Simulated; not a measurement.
# CH6OSi: molecular dynamics, part 2 of 2

Aim: follow the molecule's vibrations and see whether its bonds hold. The start is relaxed first. Runs: 40 steps of 2.5 fs under a Langevin thermostat at 700 K; 250 steps of 0.5 fs at constant energy, with velocities drawn for 300 K. SMILES of the start: C[SiH2]O.

RKS PBE-D4/def2-SVP. The steps go on from the part before.

## (9) What the atoms did

The trajectory, every 10 steps (energies from step 0):

| time (fs) | T (K) | potential energy change (meV/atom) | total energy change (meV/atom) |
| --- | --- | --- | --- |
| 0.0 | 300 | 0.0 | 0.00 |
| 5.0 | 189 | 11.3 | 0.11 |
| 10.0 | 149 | 15.2 | 0.11 |
| 15.0 | 134 | 16.8 | 0.16 |
| 20.0 | 97 | 20.7 | 0.24 |
| 25.0 | 115 | 18.8 | 0.21 |
| 30.0 | 101 | 20.1 | 0.19 |
| 35.0 | 110 | 19.3 | 0.20 |
| 40.0 | 134 | 16.8 | 0.11 |
| 45.0 | 143 | 15.9 | 0.11 |
| 50.0 | 153 | 14.9 | 0.09 |
| 55.0 | 166 | 13.5 | 0.05 |
| 60.0 | 194 | 10.7 | 0.08 |
| 65.0 | 158 | 14.4 | 0.09 |
| 70.0 | 196 | 10.6 | 0.09 |
| 75.0 | 190 | 11.2 | 0.15 |
| 80.0 | 114 | 18.9 | 0.19 |
| 85.0 | 119 | 18.4 | 0.20 |
| 90.0 | 70 | 23.4 | 0.24 |
| 95.0 | 119 | 18.4 | 0.21 |
| 100.0 | 158 | 14.5 | 0.17 |
| 105.0 | 135 | 16.8 | 0.14 |
| 110.0 | 176 | 12.5 | 0.08 |
| 115.0 | 179 | 12.2 | 0.05 |
| 120.0 | 206 | 9.5 | 0.04 |
| 125.0 | 174 | 12.7 | 0.06 |

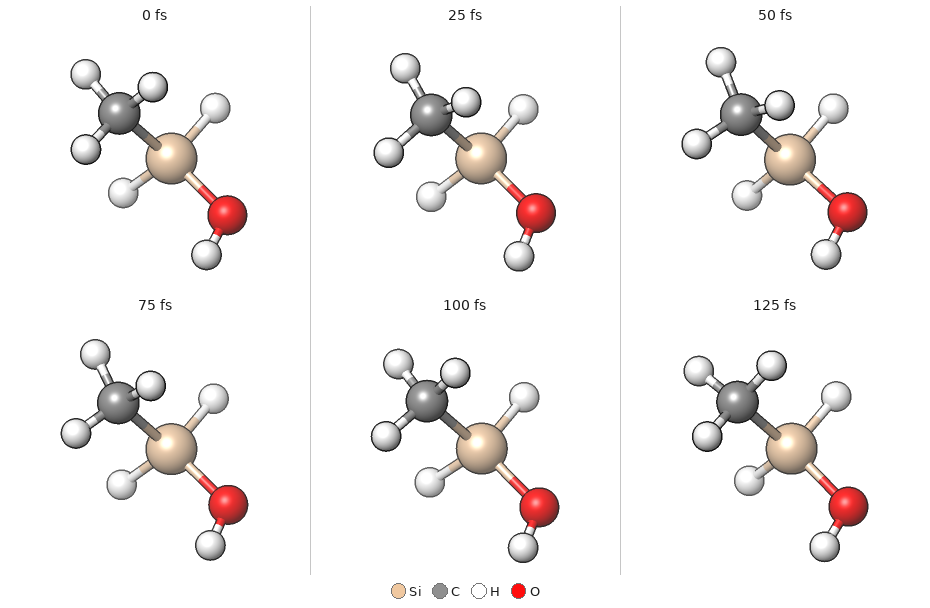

The system at six times, viewed from a free direction. Sticks join atoms within a bonding distance in each frame.

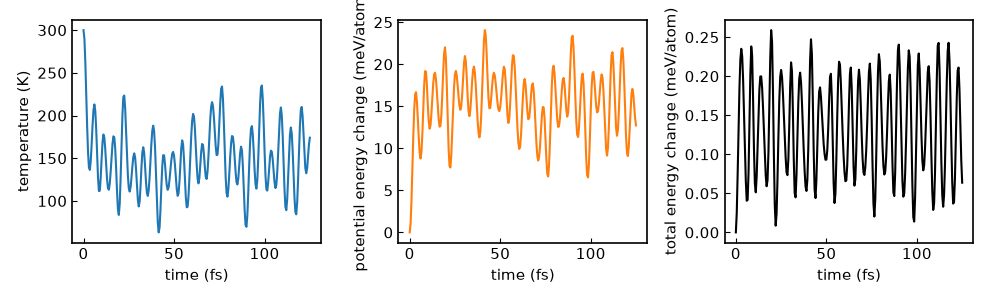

Time series of the run, each on its own scale.

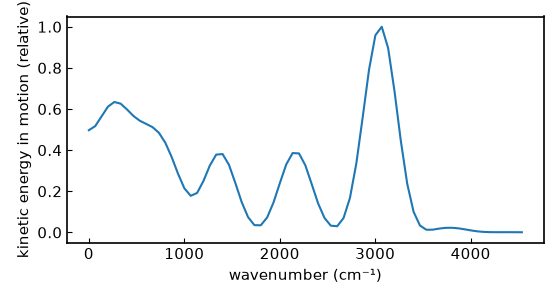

Power spectrum of the mass-weighted velocities; a run of 125 fs resolves no finer than about 530 cm⁻¹.

Maxima of the velocity power spectrum (cm⁻¹, relative height; resolution about 530 cm⁻¹): 1400 (38), 2130 (39), 3070 (100).

## (10) Positions and forces

Positions (Å) and forces (eV/Å):

```xyz
9
time_fs=15.5 T=151 dE=0.1357
Si   -0.021   -0.040    0.036    0.130   -0.418    0.489
C     0.058    0.018    1.944   -1.932   -0.344   -0.100
H    -1.068    0.004    2.265    1.453    0.293   -0.306
H     0.451   -0.906    2.415    0.361    0.076   -0.168
H     0.538    0.920    2.354    0.057    0.138    0.155
H     1.285    0.108   -0.676    0.150    0.129    0.097
H    -0.957    1.063   -0.397   -0.032   -0.048   -0.076
O    -0.521   -1.589   -0.433    0.233    0.313   -0.155
H    -1.467   -1.746   -0.338   -0.420   -0.139    0.066
9
time_fs=31.0 T=99 dE=0.1834
Si   -0.014   -0.036    0.038   -0.735    0.041    0.062
C     0.015   -0.004    1.905    3.236    0.264   -0.244
H    -0.931    0.162    2.324   -2.118   -0.051    0.961
H     0.496   -0.970    2.211   -0.509    0.203    0.122
H     0.690    0.791    2.349   -0.376   -0.337   -0.436
H     1.316    0.262   -0.565    0.164   -0.184   -0.075
H    -1.014    0.971   -0.473    0.029    0.143   -0.065
O    -0.519   -1.581   -0.400    0.331   -0.203   -0.349
H    -1.466   -1.783   -0.342   -0.023    0.124    0.023
9
time_fs=47.0 T=116 dE=0.1681
Si   -0.044   -0.030    0.041    0.222   -0.257    0.109
C     0.048    0.006    1.913   -2.473    0.142    0.507
H    -0.989    0.155    2.444    1.497   -0.074   -0.790
H     0.381   -0.992    2.212    0.329   -0.435    0.158
H     0.745    0.749    2.276    0.531    0.645    0.408
H     1.345    0.096   -0.447    0.396    0.148   -0.246
H    -0.905    1.025   -0.610   -0.073    0.009    0.123
O    -0.493   -1.592   -0.413   -0.804    0.037   -0.172
H    -1.467   -1.687   -0.329    0.375   -0.214   -0.097
9
time_fs=62.5 T=143 dE=0.1439
Si   -0.039   -0.042    0.044   -0.435   -0.625    0.618
C     0.042    0.041    1.956    2.214   -0.335   -0.410
H    -0.897    0.194    2.441   -1.320    0.398    0.566
H     0.417   -0.971    2.333   -0.096    0.871   -0.340
H     0.785    0.855    2.293   -0.812   -0.868   -0.293
H     1.322    0.077   -0.511    0.432    0.096   -0.145
H    -0.890    1.074   -0.510   -0.096   -0.048   -0.002
O    -0.510   -1.595   -0.457   -0.040    0.195   -0.099
H    -1.428   -1.918   -0.407    0.152    0.316    0.106
9
time_fs=78.0 T=158 dE=0.1296
Si   -0.029   -0.085    0.075   -0.451    0.500    0.190
C     0.054    0.068    1.949   -1.637    0.270   -0.437
H    -0.981    0.318    2.352    0.756   -0.635   -0.118
H     0.526   -0.781    2.419    0.076   -0.958    0.567
H     0.649    0.913    2.239    0.801    1.138    0.107
H     1.281    0.168   -0.541    0.547    0.019   -0.229
H    -1.004    0.975   -0.374    0.002    0.103   -0.082
O    -0.520   -1.572   -0.516    0.184   -0.290   -0.021
H    -1.437   -1.788   -0.296   -0.279   -0.148    0.023
9
time_fs=94.0 T=158 dE=0.1296
Si   -0.022   -0.096    0.096   -0.880   -0.274   -0.219
C     0.060    0.098    1.957    1.052   -0.092    0.537
H    -0.951    0.145    2.376   -0.437    0.272    0.196
H     0.584   -0.725    2.547   -0.122    0.773   -0.622
H     0.586    1.110    2.101   -0.516   -1.006    0.142
H     1.286    0.139   -0.501    0.748    0.085   -0.324
H    -0.991    0.974   -0.350    0.044    0.108   -0.042
O    -0.538   -1.578   -0.563    0.404    0.289    0.325
H    -1.445   -1.790   -0.298   -0.293   -0.155    0.007
9
time_fs=109.5 T=200 dE=0.0907
Si   -0.027   -0.101    0.082   -0.675    0.082    0.691
C     0.058    0.110    1.986   -0.495   -0.126   -0.342
H    -0.910    0.010    2.537    0.163    0.068   -0.286
H     0.763   -0.588    2.451    0.299   -0.330    0.116
H     0.445    1.130    2.171   -0.001    0.144   -0.005
H     1.327    0.006   -0.442    0.810    0.083   -0.278
H    -0.826    1.071   -0.427   -0.158   -0.009   -0.084
O    -0.545   -1.567   -0.558   -0.066   -0.216    0.066
H    -1.439   -1.934   -0.437    0.124    0.304    0.122
9
time_fs=125.0 T=174 dE=0.1146
Si   -0.025   -0.092    0.084   -0.178    0.049    0.049
C     0.052    0.088    1.961   -0.732   -0.108   -0.059
H    -0.917   -0.131    2.489    0.596   -0.221   -0.130
H     0.910   -0.518    2.307   -0.223   -0.251    0.301
H     0.283    1.130    2.221    0.153    0.433   -0.063
H     1.361   -0.047   -0.354    0.858    0.178   -0.364
H    -0.804    1.019   -0.562   -0.140    0.146    0.070
O    -0.544   -1.571   -0.537   -0.716   -0.108    0.369
H    -1.502   -1.705   -0.359    0.382   -0.119   -0.173
```

On run 2: The temperature starts at 300 K and averages 153 K in the second half, where it ranges from 70 to 235 K. About half is expected from a start at a minimum: kinetic energy passes into potential energy until both shares match. The total energy strays from its start by at most 0.26 meV/atom, 1.7 % of the mean kinetic energy, which is good for a step of 0.5 fs. The bonds all hold.

## (11) Results

This closing draws on all 2 parts.

```
                                 quantity                                     value
                  relaxation of the start                   9 moves, 0.146 eV lower
                            run 1: length                        40 steps of 2.5 fs
  run 1: temperature, first and last step                            622 and 1517 K
          run 1: temperature, second half            mean 916 K, from 267 to 4510 K
     run 1: potential energy, second half  +202 meV/atom from this run's first step
            run 1: bonds formed or broken                                         1
                            run 2: length                       250 steps of 0.5 fs
  run 2: temperature, first and last step                             300 and 174 K
          run 2: temperature, second half              mean 153 K, from 70 to 235 K
     run 2: potential energy, second half   +15 meV/atom from this run's first step
run 2: largest change of the total energy                             0.26 meV/atom
            run 2: bonds formed or broken                                         0
```

What this shows: Mean temperatures of the second halves: none that means anything (unstable run), 153 K. Bonds changed in run 1 (an artefact of the unstable or too long step). A run of 125 fs with 9 atoms shows the motion but fixes no equilibrium value. The nuclei move classically, without zero-point motion, which matters most for hydrogen.

Wall time of the runs with 9 atoms in the input: PBE-D4/def2-SVP relaxation, 13 s; PBE-D4/def2-SVP dynamics (2 runs), 42 s to 3.9 min each. They ran on 2 threads of Arm Neoverse V2. Launch command: `dft run input.yaml --threads 2 --pin off --max-ram 3072MiB --backend cpu --events-out ev --progress --plain --runs-dir out`. The times give a sense of scale, and aren't a controlled comparison. The hosts were shared, so the times are rough. The program was a development build.
